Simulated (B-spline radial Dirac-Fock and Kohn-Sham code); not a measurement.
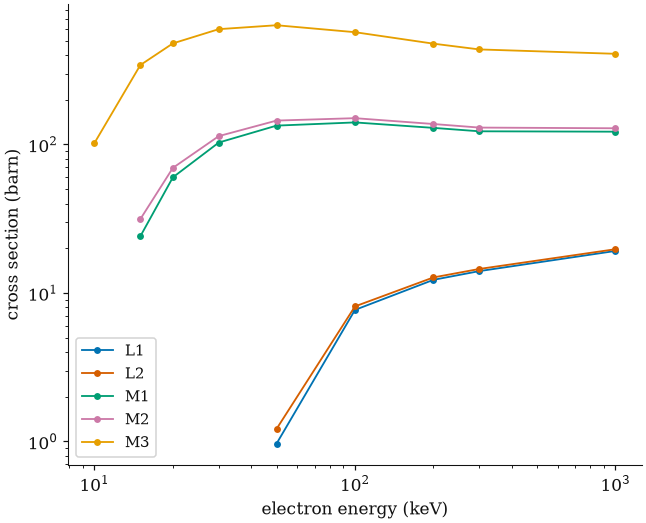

Inner-shell ionisation cross sections by electron impact. Species: the livermorium atom. Computed with a B-spline radial code: the relativistic binary-encounter-Bethe model (direct ionisation alone). The model is low by up to a factor of two for deep shells of heavy atoms.

What are the binding energy and the largest computed cross section of L1?

44.13 keV; 19.2 b at 1.0 MeV.
